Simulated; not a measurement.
**Moving the knobs of a GW run on In2S3 (alpha (ferroelectric) quintuple layer)**

Aim: change settings of a G0W0 run on In2S3 (alpha (ferroelectric) quintuple layer) and see what moves.

Program: an electronic-structure code. Level of theory: G0W0 on PBE, plane waves, PAW. Results are calculated unless marked as measured.

**1. The structure**

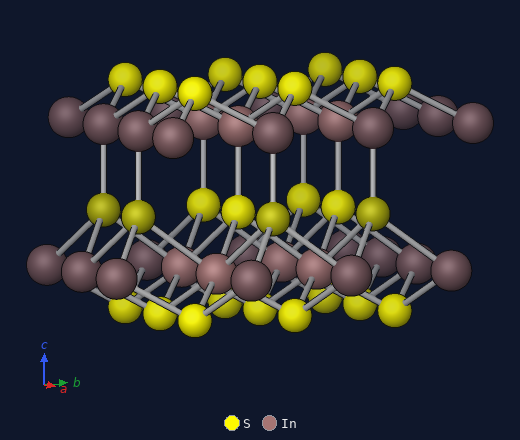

The starting structure, seen from the side, with the c axis up (sulfur yellow, indium brown). 2×2×1 cells are drawn. Some periodic images of atoms are drawn too.

The cell holds 5 atoms: 3 S and 2 In. Cell: a = 3.928 Å, b = 3.928 Å, c = 36.000 Å, α = 90.0°, β = 90.0°, γ = 120.0°. Vacuum lies along c.

The structure was relaxed with PBE. The runs that relaxed it are not among those shown. The default PAW set here is soft_2. Its files were made with PBE. The Coulomb interaction is cut off across the vacuum.

**2. The base run: 6×6×1 mesh, 266 empty bands, screening to 39 eV**

Now the one-shot GW correction: screening in the RPA, then the self-energy of the levels asked for.

Input file input.yaml:

```yaml
crystal:
  lattice:
    - [3.9280832381, 0.0, 0.0]
    - [-1.9640416191, 3.4018198724, 0.0]
    - [0.0, 0.0, 36.0]
  atoms:
    - { symbol: S, position: [0.0, 0.0, 0.5887208904] }
    - { symbol: In, position: [0.3333333333, 0.6666666667, 0.5569093653] }
    - { symbol: S, position: [0.3333333333, 0.6666666667, 0.489955579] }
    - { symbol: In, position: [0.6666666667, 0.3333333333, 0.4447571059] }
    - { symbol: S, position: [0.0, 0.0, 0.4112791096] }
  periodic: [true, true, false]
kpoints:
  mp_grid: { grid: [6, 6, 1] }
hamiltonian:
  xc: pbe
scf:
  occupations: { method: fixed }
gw:
  n_empty_bands: 266
  ecut_chi: 39.0
  qp_bands: [v2, c2]
  qp_kpoints: band_edges
  screening: { model: contour_deformation }
```

The run is started by

```bash
$ dft run input.yaml --threads 8 --pin off --max-ram 17510MiB --backend cpu --events-out ev --progress --plain --runs-dir out
```

Numbers of over 12 decimals in the logs are rounded to 6 here.

Output:

```text
Engine: dft, x86_64-unknown-linux-gnu
Pseudopotentials: kind: paw
Pseudopotential: S, paw, valence charge 6, recommended cutoff 420 eV (normal), S.paw
Pseudopotential: In, paw, valence charge 13, recommended cutoff 420 eV (normal), In.paw
Functional definition: PBE
  parameter kappa = 0.804
  parameter beta = 0.066725
  exchange = pbe_x(kappa = kappa, mu = beta*pi^2/3)
  correlation = pbe_c(beta = beta)
Crystal: 5 atoms, lattice volume = 481.055 Å³
Basis set: ecut = 420 eV, 9529 PW (Γ)
Bands: 27, of which v1, the nominal top of the filled ones, is band 22 counted from 1 (21 counted from 0)
Symmetry: 6 space group operations
Space group: P3m1 (ITA 156), of the structure as read, at distance tolerance 7.8e-5 Å
k-points: 7 of 36 (time reversal used)
Non-local potential: S, projectors of the file, l = 0: 2, l = 1: 2, l = 2: 2
Non-local potential: In, projectors of the file, l = 0: 2, l = 1: 2, l = 2: 2, l = 3: 2
PAW form: soft (Blöchl's): semilocal exchange-correlation on the pseudo side does not see the compensation charge
PAW one-centre angular grid: S, 110 points (default); XC on 64 Gauss nodes
PAW one-centre angular grid: In, 590 points (default); XC on 64 Gauss nodes
Initial density: superposition of atomic densities (neutral atoms: chi_scale 0, normalization atom), corrected by the library's trained network
Initial wavefunctions: pseudopotential atomic-orbital guess
Functional: x = pbe(κ = 0.804, μ = 0.219515), c = pbe(β = 0.066725)
SCF iter   1: F=—  HF=-13904.572813 eV  |F-HF|=—  |Δ(HF+E_count)|=         —  Δρ=7.00e-4  dr2=7.18e-3  ethr=1.77e-3  ⟨swp⟩=7.1  Hψ=939  notcnv=0  defer=21
preconditioner: auto → Resta (q_TF=auto, 1.831 Å⁻¹)  ε∞=1.7  [insulator: Δε(μ)=1.194 eV  Ē_g=13.001 eV  n_scr=20 (ndim 8)  ℏωp=11.2 eV  f_vac=0.723  ε∞_Penn≈1.7  vacuum switching on, ρ_ref=1.2e-2 e/Å³]
SCF iter   2: F=—  HF=-13904.574934 eV  |F-HF|=—  |Δ(HF+E_count)|=   2.12e-3  Δρ=5.58e-4  dr2=1.44e-2  ethr=1.63e-5  ⟨swp⟩=4.3  Hψ=604  notcnv=0  defer=21
SCF iter   3: F=—  HF=-13904.573802 eV  |F-HF|=—  |Δ(HF+E_count)|=   1.13e-3  Δρ=2.55e-4  dr2=1.96e-3  ethr=1.63e-5  ⟨swp⟩=3.6  Hψ=248  notcnv=0  defer=21
SCF iter   4: F=—  HF=-13904.573952 eV  |F-HF|=—  |Δ(HF+E_count)|=   1.50e-4  Δρ=1.00e-4  dr2=1.50e-4  ethr=4.44e-6  ⟨swp⟩=2.0  Hψ=227  notcnv=0  defer=21
SCF iter   5: F=—  HF=-13904.574115 eV  |F-HF|=—  |Δ(HF+E_count)|=   1.62e-4  Δρ=5.26e-5  dr2=2.34e-5  ethr=3.42e-7  ⟨swp⟩=3.4  Hψ=361  notcnv=0  defer=21
SCF iter   6: F=—  HF=-13904.574138 eV  |F-HF|=—  |Δ(HF+E_count)|=   2.30e-5  Δρ=2.53e-5  dr2=2.83e-6  ethr=5.31e-8  ⟨swp⟩=2.6  Hψ=307  notcnv=0  defer=21
SCF iter   7: F=—  HF=-13904.574140 eV  |F-HF|=—  |Δ(HF+E_count)|=   2.52e-6  Δρ=6.83e-6  dr2=2.77e-7  ethr=6.42e-9  ⟨swp⟩=3.1  Hψ=426  notcnv=0  defer=21
[...]
E sigma→0 (E₀):  -13904.574140 eV
Fermi energy:    -6.335244 eV
--- Per-component energies (eV) ---
  E_band       = -667.660134
  E_kinetic    = 803.993774
  E_local      = -85674.623570  (includes V_loc(G=0)·N_el)
  E_nonlocal   = 823.069591
  E_hartree    = 42232.889160
  E_xc         = -718.751633
  E_vxc        = -456.921710  (∫ρ·V_xc dr)
  E_paw        = -10115.625581  (= ΣΔE_a)
  E_vpaw       = -628.946530  (= ΣTr[D̂ρ^β])
  E_aug_tail   = 0.000057  (compensation charges beyond the density's cutoff)
  E_ewald      = 38744.474062
  E_smearing   = -0.000000  (= −TS)
  E_closure    = -0.000000  (closes the sum)
  Σ components = -13904.574140   (vs F -13904.574140, Δ=0.00e0)
--- Band table (eV; the first three rows and the last of 7) ---
  k-point 0: bands = [... 18 lower, -6.7152, -6.7152, -6.4116, -6.4116, -5.1724, -3.7083, -2.0898 (-2.0898°), -1.1166, ... 1 higher]
  k-point 1: bands = [... 18 lower, -7.2446, -7.1597, -6.7778, -6.3352, -4.3411, -3.0722, -2.0055 (-2.0055°), -1.2302, ... 1 higher]
  k-point 2: bands = [... 18 lower, -7.8755, -7.7443, -6.8059, -6.4055, -4.0617, -3.4858, -2.6836, -0.9171, ... 1 higher]
  k-point 6: bands = [... 18 lower, -8.3576, -8.2989, -7.6717, -6.4844, -3.4069, -3.2731, -1.8683, -0.9536, ... 1 higher]
  ° read free of the cell's end (the report's vacuum.weakly_bound_levels)
--- G₀W₀: contour deformation, 6 samples at zero and on the imaginary axis and 2 off it, 36 q-points, 266 empty bands' worth ---
  eigenvalues of the whole cell's RPA ε∞ on this k-mesh (on a slab, of 1 + 4πα/V) = 1.2108, 2.5428, 2.5428; static W/v taken at q = 0 is 0.559739
  bands read: the sum over 288 bands ends inside a degenerate multiplet in 1 slot, whose members it reads at an even weight; the widest, k=0: bands 288 to 289 (counted from 1) at 1/2 each
  gw.qp_kpoints: band_edges: 7 of 7 stored k-points solved, in 1 pass; an edge of the gap read off the rows below is read off those points alone
  `?` marks the rows in doubt; gw_qp.tsv's column doubts and the gw_qp event give each row's grounds
    ik  band        ε_KS         Σx   Σc(E_QP)       V_xc       Z   E_QP_lin       E_QP  E_QP is
     0    21     -6.4116   -18.6036     2.3398   -15.9678  0.7330    -6.7101    -6.7076  root
     0    22     -6.4116   -18.6036     2.3398   -15.9678  0.7330    -6.7101    -6.7076  root
     0    23     -5.1724   -10.1084    -2.6202   -13.5600  0.7760    -4.3243    -4.3410  root
     0    24     -3.7083   -10.0136    -3.0759   -14.0154  0.7767    -2.7590    -2.7823  root
     1    21     -6.7778   -17.5937     2.5760   -14.6386  0.7191    -7.1624    -7.1568  root
     1    22     -6.3352   -18.4428     2.3569   -15.7884  0.7361    -6.6352    -6.6327  root
     1    23     -4.3411   -10.5877    -2.9071   -14.4802  0.7666    -3.3248    -3.3556  root
     1    24     -3.0722   -10.4096    -3.2420   -14.6863  0.7625    -1.9977    -2.0374  root
[...]
5    24     -3.3843    -9.5928    -3.1883   -13.7563  0.7653    -2.3756    -2.4092  root
     6    21     -7.6717   -17.7181     2.4497   -14.8820  0.7210    -8.0655    -8.0581  root
     6    22     -6.4844   -17.7127     2.6178   -14.7092  0.7179    -6.8756    -6.8702  root
     6    23     -3.4069    -8.8272    -3.1515   -12.8605  0.7705    -2.5005    -2.5251  root
     6    24     -3.2731   -10.5175    -3.4349   -15.1146  0.7577    -2.0429    -2.1109  root ?
[key lines of the parts left out:]
SCF converged after 8 iterations
Free energy (F): -13904.574140 eV
```

The job ended after 48 s (8 threads of Intel Xeon 6975P-C (Granite Rapids), shared host; peak memory 5.6 GiB; 5.4 min of CPU time).

Reading the cycles: dr2 is the Hartree energy of the density residual (eV), the measure of convergence; HF is the Harris–Foulkes estimate of the energy, which meets the free energy F at convergence.

Numbers from this step:

```
bands summed                                 : 288
plane waves in the screening matrix          : 217
q-points in the mesh                         : 36
G0W0 gap on the mesh                         : 2.292 eV
k of the valence top                         : 0, 0.1667, 0
k of the conduction bottom                   : 0, 0, 0
starting gap on the mesh                     : 1.163 eV
Z at the valence top                         : 0.7361
Z at the conduction bottom                   : 0.7760
least direct G0W0 gap on the computed points : 2.367 eV
```

The gap on the mesh goes from 1.16 eV to 2.29 eV, a correction of +1.13 eV. Between the two edge states, bare exchange in place of the xc potential would open the gap by 6.11 eV, and correlation takes back 4.98 eV.

**3. Variant: frequency model**

input.yaml, as its differences from that of step 2:

```diff
@@ -23,2 +23,2 @@
   qp_kpoints: band_edges
-  screening: { model: contour_deformation }
+  screening: { model: godby_needs }
```

Output:

```text
[...]
Crystal: 5 atoms, lattice volume = 481.055 Å³
Basis set: ecut = 420 eV, 9529 PW (Γ)
Bands: 27, of which v1, the nominal top of the filled ones, is band 22 counted from 1 (21 counted from 0)
Symmetry: 6 space group operations
[...]
k-points: 7 of 36 (time reversal used)
[...]
SCF iter   1: F=—  HF=-13904.572813 eV  |F-HF|=—  |Δ(HF+E_count)|=         —  Δρ=7.00e-4  dr2=7.18e-3  ethr=1.77e-3  ⟨swp⟩=7.1  Hψ=939  notcnv=0  defer=21
[...]
SCF iter   8: F=-13904.574140 eV  HF=-13904.574140 eV  |F-HF|=4.34e-9  |Δ(HF+E_count)|=   7.61e-8  Δρ=2.02e-6  dr2=2.87e-8  ethr=2.27e-10  ⟨swp⟩=19.0  Hψ=1098  notcnv=0
SCF 1 converged in 8 iterations: F = -13904.574140 eV  dr2 = 2.87e-8
[...]
NSCF: frozen V_eff on 7 k-points
G₀W₀ screening: q 1/7
[... further progress lines ...]
SCF converged after 8 iterations
Free energy (F): -13904.574140 eV
[...]
Internal energy: -13904.574140 eV  (E = F + TS)
E sigma→0 (E₀):  -13904.574140 eV
Fermi energy:    -6.335244 eV
[...]
--- Band table (eV; the first three rows and the last of 7) ---
  k-point 0: bands = [... 18 lower, -6.7152, -6.7152, -6.4116, -6.4116, -5.1724, -3.7083, -2.0898 (-2.0898°), -1.1166, ... 1 higher]
  k-point 1: bands = [... 18 lower, -7.2446, -7.1597, -6.7778, -6.3352, -4.3411, -3.0722, -2.0055 (-2.0055°), -1.2302, ... 1 higher]
  k-point 2: bands = [... 18 lower, -7.8755, -7.7443, -6.8059, -6.4055, -4.0617, -3.4858, -2.6836, -0.9171, ... 1 higher]
  k-point 6: bands = [... 18 lower, -8.3576, -8.2989, -7.6717, -6.4844, -3.4069, -3.2731, -1.8683, -0.9536, ... 1 higher]
  ° read free of the cell's end (the report's vacuum.weakly_bound_levels)
--- G₀W₀: ω_p = 23.6780 eV, 36 q-points, 266 empty bands' worth ---
[...]
GN-PPA: 706640/2512243 pairs with Re ω̃² < 0 across q-mesh
[...]
0    21     -6.4116   -18.6036     2.3338   -15.9678  0.7737    -6.7144    -6.7136  root
     0    22     -6.4116   -18.6036     2.3338   -15.9678  0.7737    -6.7144    -6.7136  root
     0    23     -5.1724   -10.1084    -2.5805   -13.5600  0.8037    -4.2962    -4.3012  root
     0    24     -3.7083   -10.0136    -3.0229   -14.0154  0.8082    -2.7222    -2.7293  root
     1    21     -6.7778   -17.5937     2.5377   -14.6386  0.7721    -7.1969    -7.1952  root
     1    22     -6.3352   -18.4428     2.3518   -15.7884  0.7760    -6.6387    -6.6379  root
     1    23     -4.3411   -10.5877    -2.8362   -14.4802  0.7976    -3.2764    -3.2847  root
     1    24     -3.0722   -10.4096    -3.1461   -14.6863  0.8002    -1.9312    -1.9416  root
[...]
6    21     -7.6717   -17.7181     2.3916   -14.8820  0.7740    -8.1181    -8.1161  root
     6    22     -6.4844   -17.7127     2.5885   -14.7092  0.7695    -6.9013    -6.8995  root
     6    23     -3.4069    -8.8272    -3.1008   -12.8605  0.8041    -2.4671    -2.4744  root
     6    24     -3.2731   -10.5175    -3.3037   -15.1146  0.7958    -1.9653    -1.9797  root
```

It took 68 s on 8 threads; peak memory 6.2 GiB.

The G0W0 gap on the mesh is 2.337 eV.

Against the base:

| setting | base | variant |
| --- | --- | --- |
| frequency model | contour deformation | plasmon pole |

| quantity | variant | base |
| --- | --- | --- |
| starting gap on the mesh | 1.163 | 1.163 |
| G0W0 gap on the mesh | 2.337 | 2.292 |
| least direct G0W0 gap on the computed points | 2.412 | 2.367 |
| Z at the valence top | 0.776 | 0.736 |
| Z at the conduction bottom | 0.804 | 0.776 |

**4. What came out**

```yaml
base: 2.29 eV, 48 s
frequency_model: 2.34 eV, 68 s
```

**Reading.** Frequency model: the gap moves by +0.04 eV. All runs here use a coarse mesh and modest cutoffs; they test settings and are not final values. Mesh or cutoff lie under what a gap needs, so these runs test behaviour and cost; their gaps are not to be quoted. The mesh in the plane is coarse for a sheet; gap and any exciton binding can still move on denser ones. The many-body steps are scalar-relativistic: spin-orbit coupling is not in them.

[Paths, hosts, dates, memory and timing lines, banners, echoed tables and standing remarks are left out of the program output.]

[Logs are printed without paths, hosts, clocks, repeated set-up lines and the standing remarks that a program may print on its own settings, such as how far it seeks lower states.]

[Runs of the session that timed out or met a known fault of the program may be left out.]

[Cells called generated may have been cut or substituted from an entry of the Crystallography Open Database or the Materials Project.]

[Hosts, paths, dates, database ids (printed as entryN), source tags and the programs' standing remarks are cut or masked in the printed files.]
